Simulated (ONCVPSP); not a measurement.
**Pseudopotential generation, with input and output: Pd**

System: palladium (Pd, Z = 46), core [Ar] 3d10, reference valence 4s2 4p6 4d8 (an ion of charge +2), valence charge 18.
Method: ONCV potential, PBE, scalar-relativistic, made with ONCVPSP 4.0.1.

Input file:
```
# ATOM AND REFERENCE CONFIGURATION
# atsym  z   nc   nv     iexc    psfile
  Pd 46.00    6    3        4      upf
#
#   n    l    f
    1    0    2.00
    2    0    2.00
    2    1    6.00
    3    0    2.00
    3    1    6.00
    3    2   10.00
    4    0    2.00
    4    1    6.00
    4    2    8.00
#
# PSEUDOPOTENTIAL AND OPTIMIZATION
# lmax
    2
#
#   l,   rc,      ep,       ncon, nbas, qcut
    0    1.50    0.00    4    9    7.10
    1    1.65    0.00    4    8    9.80
    2    1.70    0.00    4    9    8.20
#
# LOCAL POTENTIAL
# lloc, lpopt,  rc(5),   dvloc0
    4    5    1.25    0.00
#
# VANDERBILT-KLEINMAN-BYLANDER PROJECTORs
# l, nproj, debl
    0    2    1.40
    1    2    2.20
    2    1    2.90
#
# MODEL CORE CHARGE
# icmod, fcfact, rcfact
    3    4.40    1.00
#
# LOG DERIVATIVE ANALYSIS
# epsh1, epsh2, depsh
   -6.00    5.00    0.04
#
# OUTPUT GRID
# rlmax, drl
    6.00    0.01
#
# TEST CONFIGURATIONS
# ncnf
    4
# nvcnf
#   n    l    f
    3
    4    0    2.00
    4    1    6.00
    4    2   10.00
#
    3
    4    0    2.00
    4    1    6.00
    4    2    9.00
#
    3
    4    0    2.00
    4    1    6.00
    4    2    7.00
#
    4
    4    0    2.00
    4    1    6.00
    4    2    9.00
    5    1    1.00
#
```

Launched with:
```bash
oncvpsp.x < Pd.dat > Pd.out
```

Output (extracts):
```
ONCVPSP  (Optimized Norm-Conservinng Vanderbilt PSeudopotential)
scalar-relativistic version 4.0.1

#   n    l    f        energy (Ha)
    1    0    2.00    -8.8903137E+02
    2    0    2.00    -1.3060103E+02
    2    1    6.00    -1.1718480E+02
    3    0    2.00    -2.4312598E+01
    3    1    6.00    -1.9902877E+01
    3    2   10.00    -1.2900429E+01
    4    0    2.00    -4.0601114E+00
    4    1    6.00    -2.7964369E+00
    4    2    8.00    -1.0041990E+00

Reference configufation results
  iterations    23
  all-electron total energy (Ha)   -5.04479134D+03

Begin loop to  construct optimized pseudo wave functions
and semi-local pseudopoentials for all angular momenta

WARNING wellstate: negative energy specified for n= 5 l=  0
WARNING scattering state with energy  0.25000000
WARNING will be used for the first projector

   Wellstate for l =  0  n =  6
     eigenvalue =   0.2500
     asymptotic potential =   0.7500
     half-point radius =  3.5340

Calculating optimized projector #   1

 for l=   0

    Fraction of norm inside rc  0.944284
    Optimizing pswf for qcut=   7.10 a_B^-1,  ecut=  25.18 Ha
    Residual kinetic energy error=  7.04D-05 Ha

    Energy error per electron        Cutoff
         Ha          eV             Ha
         0.01000     0.27211       15.27
         0.00100     0.02721       20.27
         0.00010     0.00272       24.35
         0.00001     0.00027       96.32

Calculating optimized projector #   2

 for l=   0

    Fraction of norm inside rc  0.048635
    Optimizing pswf for qcut=   7.10 a_B^-1,  ecut=  25.18 Ha
    Residual kinetic energy error=  7.50D-05 Ha

    Energy error per electron        Cutoff
         Ha          eV             Ha
         0.01000     0.27211       11.20
         0.00100     0.02721       19.42
         0.00010     0.00272       24.49
         0.00001     0.00027       75.77

WARNING wellstate: negative energy specified for n= 5 l=  1
WARNING scattering state with energy  0.25000000
WARNING will be used for the first projector

   Wellstate for l =  1  n =  6
     eigenvalue =   0.2500
     asymptotic potential =   0.7500
     half-point radius =  4.4683

Calculating optimized projector #   1

 for l=   1

    Fraction of norm inside rc  0.936945
    Optimizing pswf for qcut=   9.81 a_B^-1,  ecut=  48.13 Ha
    Residual kinetic energy error=  1.55D-08 Ha

    Energy error per electron        Cutoff
         Ha          eV             Ha
         0.01000     0.27211       13.58
         0.00100     0.02721       17.03
         0.00010     0.00272       25.19
         0.00001     0.00027       34.12

Calculating optimized projector #   2

 for l=   1

    Fraction of norm inside rc  0.052208
    Optimizing pswf for qcut=   9.81 a_B^-1,  ecut=  48.13 Ha
    Residual kinetic energy error=  2.76D-08 Ha

    Energy error per electron        Cutoff
         Ha          eV             Ha
         0.01000     0.27211       10.81
         0.00100     0.02721       14.64
         0.00010     0.00272       26.74
         0.00001     0.00027       35.73

Calculating optimized projector #   1

 for l=   2

    Fraction of norm inside rc  0.758856
    Optimizing pswf for qcut=   8.20 a_B^-1,  ecut=  33.60 Ha
    Residual kinetic energy error=  7.45D-06 Ha

    Energy error per electron        Cutoff
         Ha          eV             Ha
         0.01000     0.27211       20.78
         0.00100     0.02721       25.75
         0.00010     0.00272       29.51
         0.00001     0.00027       33.98

Construct Vanderbilt / Kleinmman-Bylander projectors

B matrix Hermiticity error, ll=   0
   1   2   -4.8086E-04

  Orthonormal projector coefficients  1.0865E+01  1.9489E+00

B matrix Hermiticity error, ll=   1
   1   2   -2.9830E-04

  Orthonormal projector coefficients  6.0652E+00  1.0411E+00

Model core correction analysis
  based on d2Exc/dn_idn_j

d2excae - all-electron derivatives

   -3.449118D-02   -3.086135D-02   -2.023290D-02
   -3.086152D-02   -2.891493D-02   -2.103562D-02
   -2.023310D-02   -2.103570D-02   -2.097269D-02

d2excps - pseudofunction derivatives with no core correction

   -4.477085D-02   -3.441493D-02   -2.063175D-02
   -3.441652D-02   -3.185809D-02   -2.223411D-02
   -2.063202D-02   -2.223421D-02   -2.204693D-02

rms 2nd derivative error    3.999235E-03

rmatch, rhocmatch    0.6323   22.8181

Teter function model core charge with specified parameters

d2excps - pseudofunction derivatives with core correction

   -3.595846D-02   -3.213155D-02   -2.037020D-02
   -3.213172D-02   -3.080376D-02   -2.206768D-02
   -2.037041D-02   -2.206778D-02   -2.203324D-02

rms 2nd derivative error    1.166201E-03

Pseudoatom total energy -127.037964

Diagnostic tests using Vanderbilt-Kleinman-Bylander pseudopotentials
  1 or more projectors used as specified by nproj input data

   l    rcore       rmatch      e in        delta e   norm test  slope test

   0   1.5052756   1.5509790  -4.0601114   0.0000033   1.0001954   1.0001850
   0   1.5052756   1.5509790   0.2500000   0.0000482   1.0003040   1.0003040

   1   1.6564705   1.7067645  -2.7964369   0.0000014   1.0001643   1.0001659
   1   1.6564705   1.7067645   0.2500000   0.0000366   1.0002464   1.0002464

   2   1.7067645   1.7585856  -1.0041990  -0.0000036   0.9999976   1.0000102

 Testing for bound ghosts
   n   l    E NL Schr. Eq   E Basis Diag.   E Cutoff

   1   0       -4.060108       -4.060108    154.81

   2   1       -2.796436       -2.796434    110.97

   3   2       -1.004203       -1.003813    118.39

 Testing for highly-localized positive-energy ghosts
       l    <radius>/rc     E Basis Diag.   E Cutoff

Test configuration 0

   n   l     f        eae           eps        diff
   1   0  2.0000 -889.03136842
   2   0  2.0000 -130.60102612
   2   1  6.0000 -117.18479811
   3   0  2.0000  -24.31259753
   3   1  6.0000  -19.90287743
   3   2 10.0000  -12.90042856
   4   0  2.0000   -4.06011143   -4.06010813    3.30D-06
   4   1  6.0000   -2.79643687   -2.79643551    1.36D-06
   4   2  8.0000   -1.00419901   -1.00420265   -3.63D-06

    Total energies and differences
      AE_ref= -5.04479134D+03  AE_tst= -5.04479134D+03  dif=  0.00D+00
      PS_ref= -1.27037964D+02  PS_tst= -1.27037964D+02  dif= -2.84D-14
      PSP excitation error=  2.84D-14

Test configuration 1

   n   l     f        eae           eps        diff
   1   0  2.0000 -888.09806789
   2   0  2.0000 -129.66141268
   2   1  6.0000 -116.24568379
   3   0  2.0000  -23.37480635
   3   1  6.0000  -18.96507966
   3   2 10.0000  -11.96205705
   4   0  2.0000   -3.13588497   -3.13666220   -7.77D-04
   4   1  6.0000   -1.88152800   -1.88163754   -1.10D-04
   4   2 10.0000   -0.14875187   -0.14865453    9.73D-05

    Total energies and differences
      AE_ref= -5.04479134D+03  AE_tst= -5.04589139D+03  dif= -1.10D+00
      PS_ref= -1.27037964D+02  PS_tst= -1.28137991D+02  dif= -1.10D+00
      PSP excitation error= -2.12D-05

Test configuration 2

   n   l     f        eae           eps        diff
   1   0  2.0000 -888.51456186
   2   0  2.0000 -130.08003669
   2   1  6.0000 -116.66409995
   3   0  2.0000  -23.79386541
   3   1  6.0000  -19.38414227
   3   2 10.0000  -12.38120523
   4   0  2.0000   -3.55297633   -3.55334279   -3.66D-04
   4   1  6.0000   -2.29556440   -2.29557701   -1.26D-05
   4   2  9.0000   -0.53705891   -0.53703148    2.74D-05

    Total energies and differences
      AE_ref= -5.04479134D+03  AE_tst= -5.04555641D+03  dif= -7.65D-01
      PS_ref= -1.27037964D+02  PS_tst= -1.27803083D+02  dif= -7.65D-01
      PSP excitation error=  5.31D-05

Test configuration 3

   n   l     f        eae           eps        diff
   1   0  2.0000 -889.62807648
   2   0  2.0000 -131.20372247
   2   1  6.0000 -117.78718183
   3   0  2.0000  -24.90928428
   3   1  6.0000  -20.49956545
   3   2 10.0000  -13.49810210
   4   0  2.0000   -4.63321593   -4.63275522    4.61D-04
   4   1  6.0000   -3.36039945   -3.36023210    1.67D-04
   4   2  7.0000   -1.53020069   -1.52982609    3.75D-04

    Total energies and differences
      AE_ref= -5.04479134D+03  AE_tst= -5.04352864D+03  dif=  1.26D+00
      PS_ref= -1.27037964D+02  PS_tst= -1.25775279D+02  dif=  1.26D+00
      PSP excitation error=  1.13D-05

Test configuration 4

   n   l     f        eae           eps        diff
   1   0  2.0000 -888.29109124
   2   0  2.0000 -129.85842606
   2   1  6.0000 -116.44233753
   3   0  2.0000  -23.57189524
   3   1  6.0000  -19.16216932
   3   2 10.0000  -12.15937553
   4   0  2.0000   -3.32956609   -3.32969252   -1.26D-04
   4   1  6.0000   -2.07155535   -2.07148415    7.12D-05
   4   2  9.0000   -0.31363161   -0.31360788    2.37D-05
   5   1  1.0000   -0.06246489   -0.06246049    4.40D-06

    Total energies and differences
      AE_ref= -5.04479134D+03  AE_tst= -5.04569886D+03  dif= -9.08D-01
      PS_ref= -1.27037964D+02  PS_tst= -1.27945557D+02  dif= -9.08D-01
      PSP excitation error=  7.17D-05
```

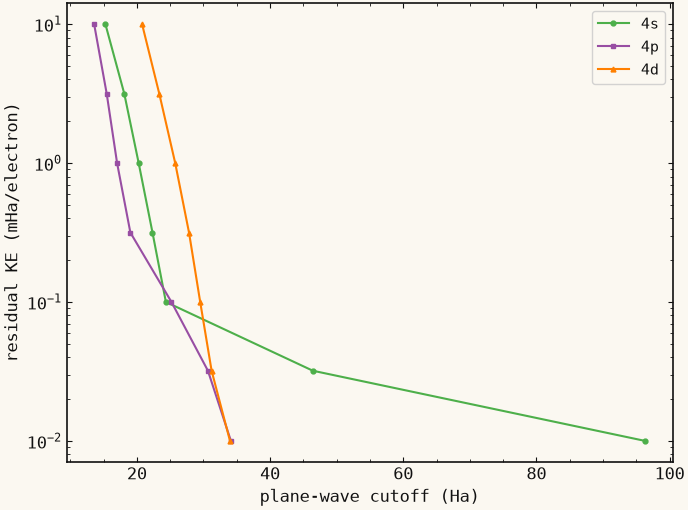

Figure 1. Residual kinetic energy of the pseudo-waves (the first of each channel, and further valence shells) beyond the plane-wave cutoff, as the generator prints it.

- Cutoffs for the occupied states: 26 Ha for 1 mHa and 30 Ha for 0.1 mHa per electron. The first is set by 4d.
- Cutoffs for 1 mHa per electron: 4d: 26 Ha; 4s: 20 Ha; 4p: 17 Ha.
- Hardest wave at 1 mHa per electron: 4d, with rc = 1.70 bohr and qcut = 8.2 1/bohr. The optimisation minimises, but can't always remove, the kinetic energy above qcut²/2 = 33.6 Ha, and a larger rc would as a rule soften the wave at some cost in transferability.

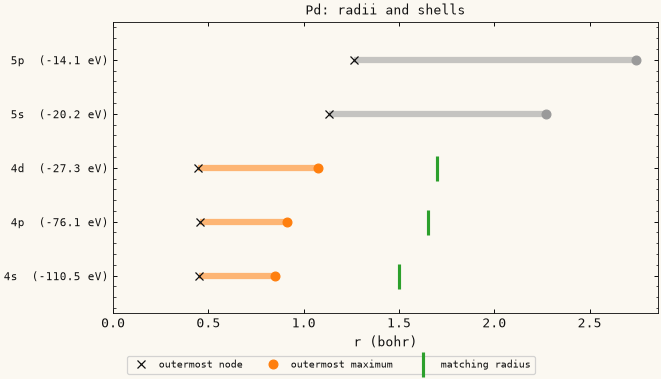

Figure 2. Outer shells of the all-electron reference atom: each bar runs from the outermost node (or the nucleus) to the outermost maximum of u(r); the tick is the radius chosen for the pseudo-wave. Shells without a tick have no pseudo-wave of their own. Levels, nodes and maxima are from ld1.x, scalar-relativistic.

- Radii against the shells: 4s: 1.50 bohr, outside the maximum; 4p: 1.65 bohr, outside the maximum; 4d: 1.70 bohr, outside the maximum.

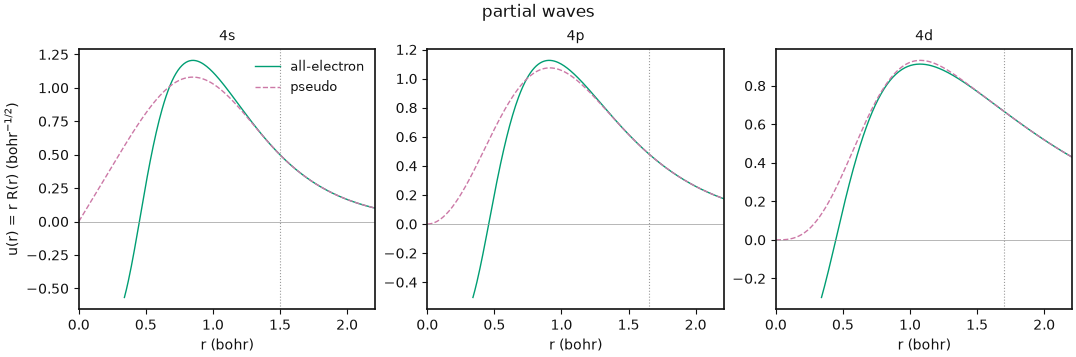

Figure 3. Pseudo-waves (dashed) against the all-electron radial functions (solid). Dotted lines mark the matching radii. The innermost oscillations of some all-electron curves aren't drawn. Pseudo-waves: 4s has no node; 4p has no node; 4d has no node.

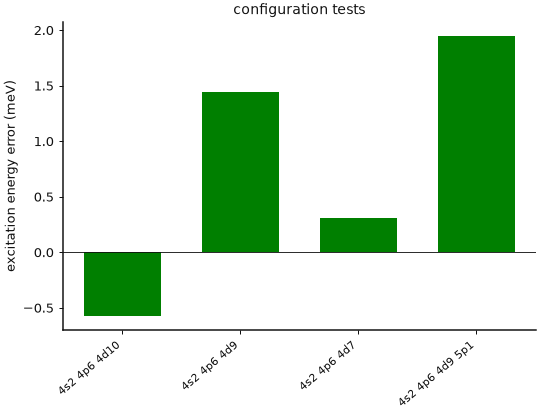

Figure 4. Errors, all-electron minus pseudo, of the energies of valence configurations relative to the unpolarised reference 4s2 4p6 4d8.

- Worst configuration: 4s2 4p6 4d9 5p1 (neutral): the error is +2.0 meV on an all-electron energy of -24.69 eV relative to the reference, or 0.0079 %.
- Configurations within 10 meV and within 50 meV: 4 and 4 of 4.
- Errors in meV: 4s2 4p6 4d10: -0.6; 4s2 4p6 4d9: +1.4; 4s2 4p6 4d7: +0.3; 4s2 4p6 4d9 5p1: +2.0.

Results in brief:

- outcome: generated
- cutoffs needed: 26 Ha and 30 Ha (the cutoffs at which the residual kinetic energy of the hardest occupied pseudo-wave falls to 1 and 0.1 mHa per electron)
- ghost test: no bound ghost flagged; no localised positive-energy state flagged
- largest excitation error: +2.0 meV (all-electron minus pseudo) for 4s2 4p6 4d9 5p1, out of 4 test configurations
- rms error of d²Exc/dni dnj: 4.00 mHa without and 1.17 mHa with the model core
- range over which the phases arctan(r R′/R) at the test radius agree within 0.05 rad (a looser test near the poles than one of phase shifts): s: over the whole range computed; p: over the whole range computed; d: up to about 2.0 Ha; f: not judged, local potential alone
- hardware: 1 CPU thread, shared host
- wall time: 4.5 s

Remarks:

Warnings of the program, in the generation or the tests: wellstate: negative energy specified for n= 5 l= 0; wellstate: negative energy specified for n= 5 l= 1.
